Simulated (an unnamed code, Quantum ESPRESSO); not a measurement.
# Mode couplings of Au (Fm-3m) in a second program, part 2 of 4

Each step names its level of theory.

So far. Step 2 (Relaxation): The largest force is now zero by symmetry and the largest stress component 0.012 GPa. Step 3 (Ground state with pw.x): With these potentials, mesh and smearing the cell is at -0.42 GPa. The relaxed cell has a = 4.159 Å (conventional setting).

## 4. Phonons and couplings with ph.x: Fermi–Dirac smearing of 0.1 eV

Level of this step: DFT PBE, scalar-relativistic, plane waves, GBRV ultrasoft pseudopotentials (Quantum ESPRESSO).

ph.x gives each mode's frequency and linewidth; λ of a mode follows from Gaussian double-delta sums over the k mesh, here at four widths.

Input file ph.in:

```
phonons and couplings
&inputph
   prefix = 'x'
   outdir = './tmp'
   tr2_ph = 1.0d-15
   fildyn = 'x.dyn'
   fildvscf = 'dvscf'
   ldisp = .true.
   nq1 = 3
   nq2 = 3
   nq3 = 3
   electron_phonon = 'simple'
   el_ph_ngauss = 0
   el_ph_sigma = 0.00734986
   el_ph_nsigma = 4
   alpha_mix(1) = 0.5
   amass(1) = 196.9666
/
```

Command:

```console
> OMP_NUM_THREADS=1 mpirun -n 4 ph.x -nk 4 -in ph.in > ph.x.log
```

The log of the run:

```text
[banner, memory and clock lines left out]
Program PHONON v.7.5

     ./tmp/x.save/

     IMPORTANT: XC functional enforced from input :
     Exchange-correlation= PBE
                           (   1   4   3   4   0   0   0)
     Any further DFT definition will be discarded
     Please, verify this is what you really want

     G-vector sticks info

     Reading collected, re-writing distributed wavefunctions in ./tmp/

     Dynamical matrices for ( 3, 3, 3)  uniform grid of q-points
     (   4 q-points):
       N         xq(1)         xq(2)         xq(3)
       1   0.000000000   0.000000000   0.000000000
       2   0.235702260   0.235702260  -0.235702260
       3   0.471404521   0.000000000  -0.000000000
       4  -0.000000000  -0.471404521   0.471404521

     Number and degeneracy of irreps per q-point
       N         xq(1)         xq(2)         xq(3)   N irreps
       1   0.000000000   0.000000000   0.000000000       1
        3
       2   0.235702260   0.235702260  -0.235702260       2
        1   2
       3   0.471404521   0.000000000  -0.000000000       2
        1   2
       4  -0.000000000  -0.471404521   0.471404521       3
     No degeneracy

     Saving dvscf to file. Distribute only q points, not irreducible representations.

     Calculation of q =    0.0000000   0.0000000   0.0000000

     phonons and couplings

     bravais-lattice index     =            0
     lattice parameter (alat)  =       5.5579  a.u.
     unit-cell volume          =     121.3967 (a.u.)^3
     number of atoms/cell      =            1
     number of atomic types    =            1
     kinetic-energy cut-off    =      45.0000  Ry
     charge density cut-off    =     360.0000  Ry
     convergence threshold     =      1.0E-15
     beta                      =       0.5000
     number of iterations used =            4
     Exchange-correlation= PBE
                           (   1   4   3   4   0   0   0)

     celldm(1)=    5.55786  celldm(2)=    0.00000  celldm(3)=    0.00000
     celldm(4)=    0.00000  celldm(5)=    0.00000  celldm(6)=    0.00000

     crystal axes: (cart. coord. in units of alat)
               a(1) = (  0.0000  0.7071  0.7071 )
               a(2) = (  0.7071  0.0000  0.7071 )
               a(3) = (  0.7071  0.7071  0.0000 )

     reciprocal axes: (cart. coord. in units 2 pi/alat)
               b(1) = ( -0.7071  0.7071  0.7071 )
               b(2) = (  0.7071 -0.7071  0.7071 )
               b(3) = (  0.7071  0.7071 -0.7071 )

     Atoms inside the unit cell:

     Cartesian axes

     site n.  atom      mass           positions (alat units)
        1  Au    196.9666   tau(    1) = (    0.00000    0.00000    0.00000  )

     Computing dynamical matrix for
                    q = (   0.0000000   0.0000000   0.0000000 )

     49 Sym.Ops. (with q -> -q+G )

     G cutoff =  281.6808  (  14067 G-vectors)     FFT grid: ( 36, 36, 36)
     G cutoff =  140.8404  (   4957 G-vectors)  smooth grid: ( 24, 24, 24)

     number of k points=    72  Fermi-Dirac smearing, width (Ry)=  0.0073

     PseudoPot. # 1 for Au read from file:
     ./pseudo/Au.upf
     Pseudo is Ultrasoft + core correction, Zval = 11.0
     Using radial grid of  985 points,  7 beta functions with:
                l(1) =   0
                l(2) =   0
                l(3) =   1
                l(4) =   1
                l(5) =   2
                l(6) =   2
                l(7) =   3
     Q(r) pseudized with  6 coefficients,  rinner =    1.900   1.900   1.900
                                                       1.900   1.900   1.900
                                                       1.900

     Mode symmetry, O_h (m-3m)  point group:

     Atomic displacements:
     There are    1 irreducible representations

     Representation     1      3 modes -  To be done

     Alpha used in Ewald sum =   2.8000

     Representation #   1 modes #   1   2   3

     Self-consistent Calculation

     Pert. #  1: Fermi energy shift (Ry) =     1.2925E-26    -7.0216E-36
     Pert. #  2: Fermi energy shift (Ry) =    -1.9387E-26     4.6393E-36
     Pert. #  3: Fermi energy shift (Ry) =    -4.7391E-26    -2.5077E-37

      thresh= 1.000E-02 alpha_mix =  0.500 |ddv_scf|^2 =  8.738E-07

     Pert. #  1: Fermi energy shift (Ry) =     1.2494E-25     0.0000E+00
     Pert. #  2: Fermi energy shift (Ry) =    -4.3082E-26    -1.0873E-37
     Pert. #  3: Fermi energy shift (Ry) =     6.1931E-26    -3.3306E-38

      thresh= 9.348E-05 alpha_mix =  0.500 |ddv_scf|^2 =  1.585E-08

     Pert. #  1: Fermi energy shift (Ry) =    -4.3082E-27    -3.6734E-40
     Pert. #  2: Fermi energy shift (Ry) =    -1.3463E-27     6.4285E-40
     Pert. #  3: Fermi energy shift (Ry) =     2.2887E-27    -6.1224E-41

      thresh= 1.259E-05 alpha_mix =  0.500 |ddv_scf|^2 =  2.416E-09

     Pert. #  1: Fermi energy shift (Ry) =     2.8004E-26    -4.7448E-40
     Pert. #  2: Fermi energy shift (Ry) =    -1.6156E-27     4.2091E-41
     Pert. #  3: Fermi energy shift (Ry) =    -1.4002E-26     1.6071E-40

      thresh= 4.915E-06 alpha_mix =  0.500 |ddv_scf|^2 =  2.116E-11

     Pert. #  1: Fermi energy shift (Ry) =     9.6935E-27    -6.1224E-41
     Pert. #  2: Fermi energy shift (Ry) =    -8.0779E-28     4.5918E-41
     Pert. #  3: Fermi energy shift (Ry) =     1.6156E-27    -6.1224E-41

      thresh= 4.600E-07 alpha_mix =  0.500 |ddv_scf|^2 =  1.238E-13

     Pert. #  1: Fermi energy shift (Ry) =    -1.0771E-27    -8.4183E-41
     Pert. #  2: Fermi energy shift (Ry) =     8.6165E-27    -1.2053E-40
     Pert. #  3: Fermi energy shift (Ry) =    -6.4623E-27    -2.6785E-41

      thresh= 3.518E-08 alpha_mix =  0.500 |ddv_scf|^2 =  1.223E-14

     Pert. #  1: Fermi energy shift (Ry) =    -1.0771E-27    -3.8265E-41
     Pert. #  2: Fermi energy shift (Ry) =     1.0771E-27     1.3393E-41
     Pert. #  3: Fermi energy shift (Ry) =     5.3853E-27     4.9744E-41

      thresh= 1.106E-08 alpha_mix =  0.500 |ddv_scf|^2 =  1.026E-16

     End of self-consistent calculation

     Convergence has been achieved

     Number of q in the star =    1
     List of q in the star:
          1   0.000000000   0.000000000   0.000000000

     Diagonalizing the dynamical matrix

     q = (    0.000000000   0.000000000   0.000000000 )

 **************************************************************************
     freq (    1) =      -0.036825 [THz] =      -1.228348 [cm-1]
     freq (    2) =      -0.036825 [THz] =      -1.228348 [cm-1]
     freq (    3) =      -0.036825 [THz] =      -1.228348 [cm-1]
 **************************************************************************

     Mode symmetry, O_h (m-3m)  point group:

     freq (   1-   3) =         -1.2  [cm-1]   --> T_1u G_15  G_4- I

[...]
celldm(1)=   5.557855  celldm(2)=   0.000000  celldm(3)=   0.000000
     celldm(4)=   0.000000  celldm(5)=   0.000000  celldm(6)=   0.000000

     crystal axes: (cart. coord. in units of alat)
               a(1) = (   0.000000   0.707107   0.707107 )
               a(2) = (   0.707107   0.000000   0.707107 )
               a(3) = (   0.707107   0.707107   0.000000 )

     reciprocal axes: (cart. coord. in units 2 pi/alat)
               b(1) = ( -0.707107  0.707107  0.707107 )
               b(2) = (  0.707107 -0.707107  0.707107 )
               b(3) = (  0.707107  0.707107 -0.707107 )

     PseudoPot. # 1 for Au read from file:
     ./pseudo/Au.upf
     Pseudo is Ultrasoft + core correction, Zval = 11.0
     Using radial grid of  985 points,  7 beta functions with:
[...]
l(7) =   3
     Q(r) pseudized with  6 coefficients,  rinner =    1.900   1.900   1.900
                                                       1.900   1.900   1.900
                                                       1.900

     atomic species   valence    mass     pseudopotential
     Au               11.00   196.96660     Au( 1.00)

     48 Sym. Ops., with inversion, found

   Cartesian axes

     site n.     atom                  positions (alat units)
         1        Au     tau(   1) = (   0.0000000   0.0000000   0.0000000  )

     number of k points=  1020  Fermi-Dirac smearing, width (Ry)=  0.0073

     Number of k-points >= 100: set verbosity='high' to print them.

     Dense  grid:    14067 G-vectors     FFT dimensions: (  36,  36,  36)

     Smooth grid:     4957 G-vectors     FFT dimensions: (  24,  24,  24)

     The potential is recalculated from file :
     ./tmp/_ph0/x.q_4/x.save/charge-density

     Starting wfcs are    9 atomic +    4 random wfcs

     Band Structure Calculation
     Davidson diagonalization with overlap

     ethr =  9.09E-11,  avg # of iterations = 17.6

     End of band structure calculation

     Number of k-points >= 100: set verbosity='high' to print the bands.

     the Fermi energy is    14.3768 ev

     Writing config to output data dir ./tmp/_ph0/x.q_4/x.save/ :
     XML data file

     phonons and couplings

     bravais-lattice index     =            0
     lattice parameter (alat)  =       5.5579  a.u.
     unit-cell volume          =     121.3967 (a.u.)^3
     number of atoms/cell      =            1
     number of atomic types    =            1
     kinetic-energy cut-off    =      45.0000  Ry
     charge density cut-off    =     360.0000  Ry
     convergence threshold     =      1.0E-15
     beta                      =       0.5000
     number of iterations used =            4
     Exchange-correlation= PBE
                           (   1   4   3   4   0   0   0)

     celldm(1)=    5.55786  celldm(2)=    0.00000  celldm(3)=    0.00000
     celldm(4)=    0.00000  celldm(5)=    0.00000  celldm(6)=    0.00000

     crystal axes: (cart. coord. in units of alat)
               a(1) = (  0.0000  0.7071  0.7071 )
               a(2) = (  0.7071  0.0000  0.7071 )
               a(3) = (  0.7071  0.7071  0.0000 )

     reciprocal axes: (cart. coord. in units 2 pi/alat)
               b(1) = ( -0.7071  0.7071  0.7071 )
               b(2) = (  0.7071 -0.7071  0.7071 )
               b(3) = (  0.7071  0.7071 -0.7071 )

     Atoms inside the unit cell:

     Cartesian axes

     site n.  atom      mass           positions (alat units)
        1  Au    196.9666   tau(    1) = (    0.00000    0.00000    0.00000  )

     Computing dynamical matrix for
                    q = (  -0.0000000  -0.4714045   0.4714045 )

      4 Sym.Ops. (no q -> -q+G )

     G cutoff =  281.6808  (  14067 G-vectors)     FFT grid: ( 36, 36, 36)
     G cutoff =  140.8404  (   4957 G-vectors)  smooth grid: ( 24, 24, 24)

     number of k points=  1020  Fermi-Dirac smearing, width (Ry)=  0.0073

     PseudoPot. # 1 for Au read from file:
     ./pseudo/Au.upf
     Pseudo is Ultrasoft + core correction, Zval = 11.0
     Using radial grid of  985 points,  7 beta functions with:
                l(1) =   0
                l(2) =   0
                l(3) =   1
                l(4) =   1
                l(5) =   2
                l(6) =   2
                l(7) =   3
     Q(r) pseudized with  6 coefficients,  rinner =    1.900   1.900   1.900
                                                       1.900   1.900   1.900
                                                       1.900

     Mode symmetry, C_2v (mm2)  point group:

     Atomic displacements:
     There are    3 irreducible representations

     Representation     1      1 modes -  To be done

     Representation     2      1 modes -  To be done

     Representation     3      1 modes -  To be done

     Alpha used in Ewald sum =   2.8000

     Representation #   1 mode #   1

     Self-consistent Calculation

[...]
End of self-consistent calculation

     Convergence has been achieved

     Representation #   2 mode #   2

     Self-consistent Calculation

[...]
End of self-consistent calculation

     Convergence has been achieved

     Representation #   3 mode #   3

     Self-consistent Calculation

[...]
thresh= 1.125E-03 alpha_mix =  0.500 |ddv_scf|^2 =  1.798E-05

      thresh= 4.240E-04 alpha_mix =  0.500 |ddv_scf|^2 =  4.616E-08

      thresh= 2.149E-05 alpha_mix =  0.500 |ddv_scf|^2 =  1.660E-09

      thresh= 4.074E-06 alpha_mix =  0.500 |ddv_scf|^2 =  4.164E-11

      thresh= 6.453E-07 alpha_mix =  0.500 |ddv_scf|^2 =  2.786E-12

      thresh= 1.669E-07 alpha_mix =  0.500 |ddv_scf|^2 =  3.366E-14

      thresh= 1.835E-08 alpha_mix =  0.500 |ddv_scf|^2 =  2.405E-15

      thresh= 4.904E-09 alpha_mix =  0.500 |ddv_scf|^2 =  4.335E-17

     End of self-consistent calculation

     Convergence has been achieved

     Number of q in the star =   12
     List of q in the star:
[...]
5  -0.471404521   0.471404521   0.000000000
          6   0.471404521  -0.471404521   0.000000000
          7  -0.471404521  -0.471404521  -0.000000000
          8   0.000000000   0.471404521  -0.471404521
          9   0.471404521  -0.000000000  -0.471404521
         10   0.471404521   0.000000000   0.471404521
         11  -0.471404521   0.000000000  -0.471404521
         12  -0.471404521  -0.000000000   0.471404521

     Diagonalizing the dynamical matrix

     q = (   -0.000000000  -0.471404521   0.471404521 )

 **************************************************************************
     freq (    1) =       1.861109 [THz] =      62.079899 [cm-1]
     freq (    2) =       3.106727 [THz] =     103.629266 [cm-1]
     freq (    3) =       3.189843 [THz] =     106.401718 [cm-1]
 **************************************************************************

     Mode symmetry, C_2v (mm2)  point group:

     freq (   1-   1) =         62.1  [cm-1]   --> B_1  D_3  S_3
     freq (   2-   2) =        103.6  [cm-1]   --> B_2  D_4  S_4
     freq (   3-   3) =        106.4  [cm-1]   --> A_1  D_1  S_1

     Gaussian Broadening:   0.007 Ry, ngauss=   0
     DOS =  2.536458 states/spin/Ry/Unit Cell at Ef= 14.362903 eV
     double delta at Ef = 20.502118
[...]
Gaussian Broadening:   0.015 Ry, ngauss=   0
     DOS =  2.963909 states/spin/Ry/Unit Cell at Ef= 14.369949 eV
     double delta at Ef = 26.656935
[...]
lambda(    2)=  0.1035   gamma=    2.83 GHz
     lambda(    3)=  0.1651   gamma=    4.76 GHz

     Gaussian Broadening:   0.022 Ry, ngauss=   0
     DOS =  2.825006 states/spin/Ry/Unit Cell at Ef= 14.385080 eV
     double delta at Ef = 21.435814
     lambda(    1)=  0.1426   gamma=    1.33 GHz
     lambda(    2)=  0.0984   gamma=    2.56 GHz
     lambda(    3)=  0.1499   gamma=    4.11 GHz

     Gaussian Broadening:   0.029 Ry, ngauss=   0
     DOS =  2.565480 states/spin/Ry/Unit Cell at Ef= 14.400218 eV
     double delta at Ef = 16.589189
     lambda(    1)=  0.1132   gamma=    0.96 GHz
     lambda(    2)=  0.0859   gamma=    2.03 GHz
     lambda(    3)=  0.1309   gamma=    3.26 GHz
```

Numbers from this step:

```yaml
highest_frequency_solved_or_plainly_interpolated: 117.5 cm⁻¹
omega_log_against_width: 10.51, 10.13, 9.915, 9.867 meV, at widths 0.1 to 0.4 eV
```

As ph.x prints them, no sum rule imposed; at the zone centre the sum is no linewidth. Double-delta sums:

| q1 | q2 | q3 | star | mode | omega (meV) | lambda_q, sigma 0.1 eV | lambda_q, sigma 0.2 eV | lambda_q, sigma 0.3 eV | lambda_q, sigma 0.4 eV | half width at sigma 0.2 (meV) |
| --- | --- | --- | --- | --- | --- | --- | --- | --- | --- | --- |
| 0 | 0 | 0 | 1 | 1 | -0.1523 | 0 | 0 | 0 | 0 | 0 |
| 0 | 0 | 0 | 1 | 2 | -0.1523 | 0 | 0 | 0 | 0 | 0 |
| 0 | 0 | 0 | 1 | 3 | -0.1523 | 0 | 0 | 0 | 0 | 0 |
| 0 | 0 | 0.3333 | 8 | 1 | 5.419 | 0.0142 | 0.0476 | 0.0607 | 0.055 | 9.51e-4 |
| 0 | 0 | 0.3333 | 8 | 2 | 5.419 | 0.0142 | 0.0476 | 0.0607 | 0.055 | 9.51e-4 |
| 0 | 0 | 0.3333 | 8 | 3 | 14.4 | 0.0817 | 0.0813 | 0.0739 | 0.0634 | 0.01154 |
| 0 | 0.3333 | 0.3333 | 6 | 1 | 7.834 | 0.0419 | 0.0883 | 0.0848 | 0.0748 | 0.003722 |
| 0 | 0.3333 | 0.3333 | 6 | 2 | 7.834 | 0.0419 | 0.0883 | 0.0848 | 0.0748 | 0.003722 |
| 0 | 0.3333 | 0.3333 | 6 | 3 | 14.57 | 0.1745 | 0.1546 | 0.0951 | 0.065 | 0.02246 |
| 0 | 0.3333 | -0.3333 | 12 | 1 | 7.697 | 0.2125 | 0.1937 | 0.1426 | 0.1132 | 0.007858 |
| 0 | 0.3333 | -0.3333 | 12 | 2 | 12.85 | 0.067 | 0.1035 | 0.0984 | 0.0859 | 0.0117 |
| 0 | 0.3333 | -0.3333 | 12 | 3 | 13.19 | 0.1402 | 0.1651 | 0.1499 | 0.1309 | 0.01969 |

Mean over the q mesh without its centre; few wavevectors enter, so none of the widths can be taken as converged. Table of coupling constant λ, lambda by Gaussian width:

| Gaussian width (eV) | coupling constant λ, lambda |
| --- | --- |
| 0.100 | 0.287 |
| 0.200 | 0.344 |
| 0.300 | 0.302 |
| 0.400 | 0.255 |

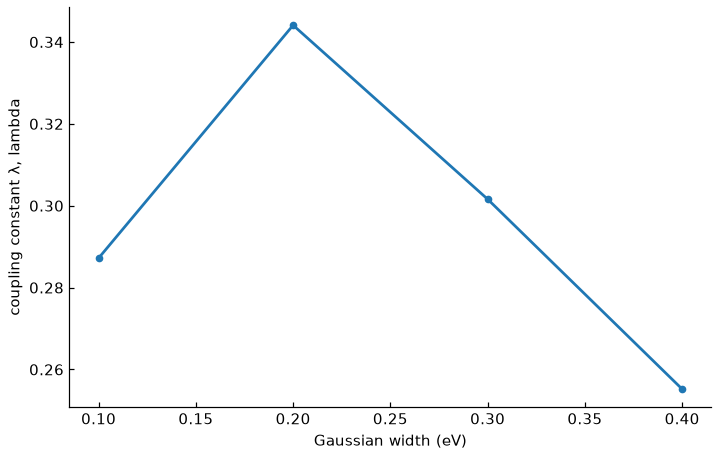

Coupling constant λ, lambda against Gaussian width.

λ runs from 0.287 at 0.1 eV to 0.255 at 0.4 eV.

(Continued in part 3 of 4.)

[Logs are printed without paths, hosts, clocks, repeated set-up lines and the standing remarks that a program may print on its own settings, such as how far it seeks lower states.]

[Hosts, paths, dates, database ids (printed as entryN), source tags and the programs' standing remarks are cut or masked in the printed files.]
